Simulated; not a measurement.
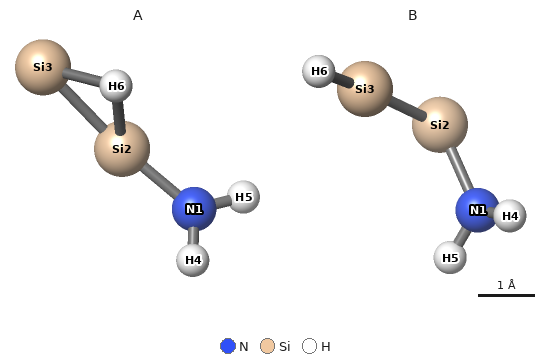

Two geometries of Si2NH3, drawn at one scale. One is the start of a relaxation, the other its converged end. Style: ball-and-stick. Shown from a free direction.

These are results of an electronic-structure code, RKS B3LYP-D4/def2-SVP, not measurements. Set-up: no spin polarisation; force threshold 0.02 eV/Å; at most 50 steps.

**Which of the two is the end point?**

Structure A is the relaxed one. The run was meant to prepare an end point of a later path (hydrogen shift) calculation, from a guessed geometry; whether the relaxed structure still is that end point isn't judged here. The largest move after the best rigid fit is that of H5, 1.65 Å. Largest moves by element: H 1.65 Å, Si 1.19 Å, N 0.29 Å. Near-neighbour distances that change, for instance: Si2–H6 3.679 → 1.824 Å, Si3–H6 1.506 → 1.635 Å, Si2–Si3 2.181 → 2.123 Å, N1–Si2 1.756 → 1.705 Å. Bond angles that change, for instance: Si2–Si3–H6 172.3° → 56.3°, N1–Si2–Si3 108.4° → 167.0°, H4–N1–H5 110.0° → 112.9°. Over 29 accepted moves (30 points after the start) the energy falls by 1.519 eV. Largest force component: 1.7 eV/Å at the start, 0.007 eV/Å at the end. The line search rejected the trial step at point 9 of the run, counted from 0.

Run time: the B3LYP-D4/def2-SVP relaxation behind this (6 atoms in its input) took 60 s of wall time on one thread (processor not recorded). The command was `dft run input.yaml --threads 1 --pin off --max-ram 2048MiB --backend cpu --events-out ev --progress --plain --runs-dir out`. The program was a development build.
